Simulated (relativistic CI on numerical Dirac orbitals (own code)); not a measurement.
```
atom Ir  Z=77  charge=3  electrons=74
nucleus A=193  rms_radius_fm=5.4032
hamiltonian dirac-coulomb  breit=on  qed=on  c_scale=1
orbitals kli  potential=per-configuration
slater_scale 0.7
correlation none
mixing on
configurations
  [Xe] 4f14 5d6
  [Kr] 4d10 4f14 5s2 5p5 5d7
end
absorption O2,3 T=80 lorentz=0.6 gauss=0.3
crystal_field Oh 10Dq=33450
```

Multiplet model: relativistic Dirac–Coulomb–Breit theory, one configuration a step, Slater integrals scaled by 0.7, 80 K, Voigt broadening (Lorentzian 0.6 eV, Gaussian 0.3 eV full widths), computed with a radial Dirac CI code.

The O₂,₃ X-ray absorption spectrum that results, with the strongest transitions as sticks:

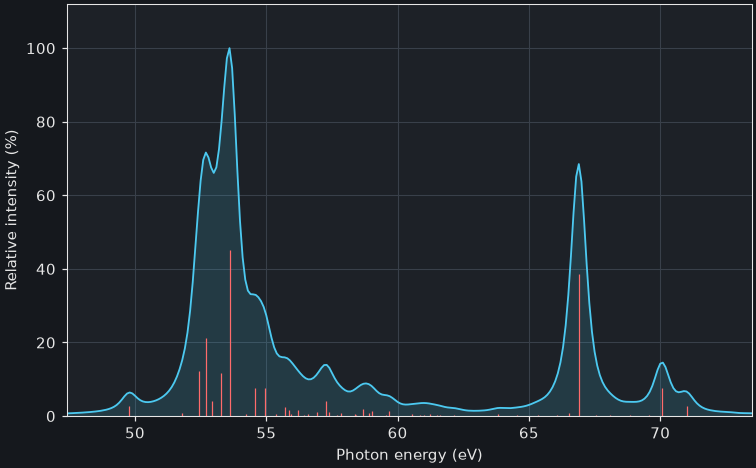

The main maxima lie at 52.7 eV (72), 53.6 eV (100), 57.3 eV (14), 58.8 eV (9), 66.9 eV (68) and 70.1 eV (15), heights in % of the largest; the centroid is at 57.9 eV. The ground state has S = 0.17.

Caveat: free-ion energies, so absolute edge positions are off by a few eV from solids; core and valence shell share one n, so the strongest features autoionise and are far broader and can lie several eV off in experiment.
